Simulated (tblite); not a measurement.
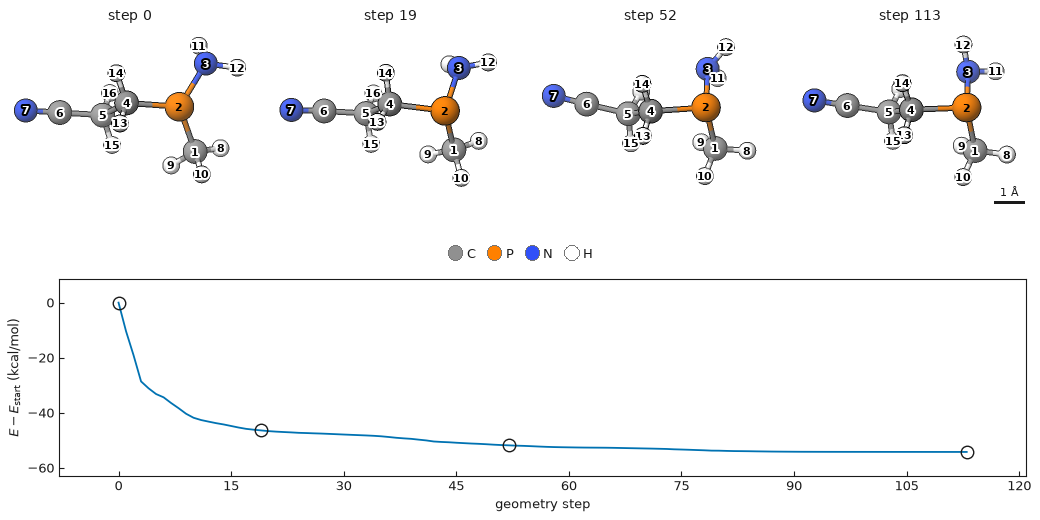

Frames of a relaxation of C$_{4}$H$_{9}$N$_{2}$P, marked on the history of the run. The picture is a ball-and-stick view, seen at a tilt.

Level of theory: tblite 0.8.0, GFN2-xTB geometry optimisation, gas phase. 

**Describe the path.**

The atom that moves furthest after the best rigid fit is H12 (2.00 Å). By element the largest moves are H 2.00 Å, N 0.93 Å, P 0.42 Å, C 0.35 Å. Some distances before and after: N3–H12 1.072 → 1.017 Å, P2–C4 1.821 → 1.869 Å, C5–H16 1.133 → 1.094 Å, C1–H10 1.122 → 1.088 Å. Among the angles between lasting bonds that change: C1–P2–N3 118.5° → 96.3°, N3–P2–C4 118.2° → 96.7°, C1–P2–C4 115.8° → 99.9°. After 113 geometry steps the energy has fallen by 54.2 kcal/mol. From step 0 to 19: H11 moves most (0.72 Å), energy −46.4 kcal/mol. From step 19 to 52: H12 moves most (0.93 Å), energy −5.42 kcal/mol. From step 52 to 113: H atoms move most (0.73 Å), energy −2.39 kcal/mol.
